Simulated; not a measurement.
# Dopants and impurities in InP

Foreign atoms in InP (F4̄3m): I on a P site (I_P); Te on a P site (Te_P); Bi on a P site (Bi_P). All were run with r²SCAN. Each line is the lowest formation energy of one defect, its slope the charge, its dots the transition levels. Chemical potentials are those of the pure elements.

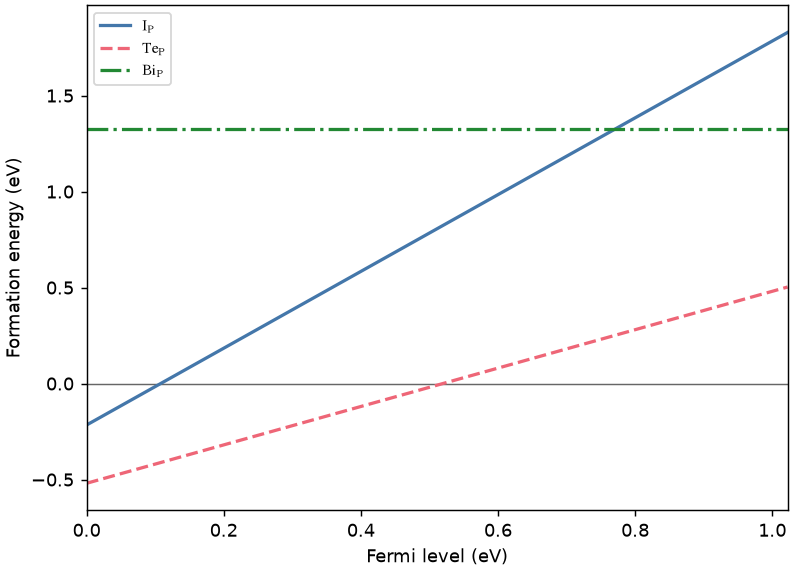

I_P and Te_P are donors for every position of the Fermi level in the gap.

| defect | charge states | transition levels above the valence edge (eV) |
| --- | --- | --- |
| I_P | +2 to 0 | none, +2 throughout |
| Te_P | +1 to 0 | none, +1 throughout |
| Bi_P | 0 to −1 | none, 0 throughout |

Charged states carry finite-size corrections of up to 0.82 eV. The gap is 1.02 eV in r²SCAN, as a rule still less than the measured one. Compounds of the foreign elements can set lower chemical potentials, which raises each defect's energy by an amount of its own and leaves its levels alone; so compare slopes and levels rather than heights.

Unless a measurement is named, the values are calculated.

Measured cost of this study's runs, whether or not they are used above, on shared hosts:

| run | level | formula | atoms | charge | k-mesh | cutoff | hardware | runs | wall time |
| --- | --- | --- | --- | --- | --- | --- | --- | --- | --- |
| relaxation of atoms | r2SCAN | In27P26I; InP | 2 to 54 | 0 to +2 | 2×2×2 to 6×6×6 | 500 eV | 4 threads of Arm Neoverse V1 | 3 | 3.5 s to 37 min each |
| relaxation of atoms | r2SCAN, spin-polarised | In27P26I | 54 | 0 to +1 | 2×2×2 | 500 eV | 4 threads of Arm Neoverse V1 | 2 | 38 to 40 min each |
| SCF, from a saved state | r2SCAN | In27P26I | 54 | 0 to +2 | 2×2×2 | 500 eV | 4 threads of Arm Neoverse V1 | 4 | 2.4 to 3.8 min each |
| SCF and fields at the nuclei, from a saved state | r2SCAN, spin-polarised | In27P26I | 54 | 0 to +1 | 2×2×2 | 500 eV | 4 threads of Arm Neoverse V1 | 2 | 5.3 min each |
| SCF and bands | r2SCAN | InP | 2 | 0 | 6×6×6 | 500 eV | 4 threads of Arm Neoverse V1 | 1 | 3.9 s |
| place-levels (post-processing) | r2SCAN | In27P26I | 54 | 0 | – | – | 4 threads of Arm Neoverse V1 | 1 | 0.41 s |
| relaxation of atoms | r2SCAN | In27TeP26; InP; In27BiP26 | 2 to 54 | -1 to +1 | 2×2×2 to 6×6×6 | 500 eV | 4 threads of Arm Neoverse V2 | 5 | 2.5 s to 11 min each |
| relaxation of atoms | r2SCAN, spin-polarised | In27TeP26; In27BiP26 | 54 | -1 to +1 | 2×2×2 | 500 eV | 4 threads of Arm Neoverse V2 | 4 | 20 to 23 min each |
| SCF, from a saved state | r2SCAN | In27TeP26; In27BiP26 | 54 | -1 to +1 | 2×2×2 | 500 eV | 4 threads of Arm Neoverse V2 | 5 | 97 s to 2.5 min each |
| SCF, from a saved state | r2SCAN, spin-polarised | In27TeP26 | 54 | 0 | 2×2×2 | 500 eV | 4 threads of Arm Neoverse V2 | 3 | 7.2 to 7.6 min each |
| SCF and fields at the nuclei, from a saved state | r2SCAN, spin-polarised | In27TeP26; In27BiP26 | 54 | -1 to +1 | 2×2×2 | 500 eV | 4 threads of Arm Neoverse V2 | 4 | 3.3 to 3.7 min each |
| SCF and bands | r2SCAN | InP | 2 | 0 | 6×6×6 | 500 eV | 4 threads of Arm Neoverse V2 | 2 | 2.7 to 2.8 s each |
| place-levels (post-processing) | r2SCAN | In27TeP26; In27BiP26 | 54 | 0 | – | – | 4 threads of Arm Neoverse V2 | 2 | 0.27 to 0.35 s each |

Each time is that of one step. Some steps read the files of earlier runs, which need not all be listed here.
